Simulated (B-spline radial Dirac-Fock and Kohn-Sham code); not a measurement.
Neutral hassium. The calculation used Dirac partial waves in the static Dirac–Fock field with Furness–McCarthy exchange, no polarisation or absorption (a radial B-spline solver).

Predict the main features of the following plot. A map of the differential cross section for elastic electron scattering over angle and energy (one row an energy, not to scale).

The deepest dip lies at 111 eV and 150° (0.033 bohr²/sr). Marked minima (at least 40 % below the values at larger angles) show at 93 eV (40°, 80°, 100° and 150°); 270 eV (20°, 50°, 80°, 110° and 150°); 350 eV (20°, 50°, 90°, 120° and 150°); 430 eV (50°, 90°, 120° and 150°); 770 eV (40°, 80°, 120° and 150°), and at further energies up to 30 keV; above that any minima are shallower. At 90° the cross section goes from 0.30 bohr²/sr at 93 eV to 5.6 × 10⁻⁴ at 79 keV. The model is rough under about 200 eV.

The computed plot:

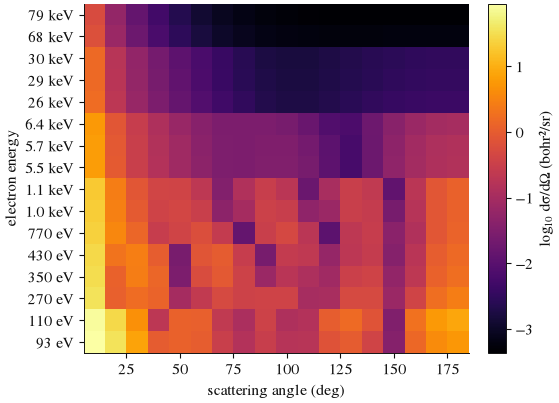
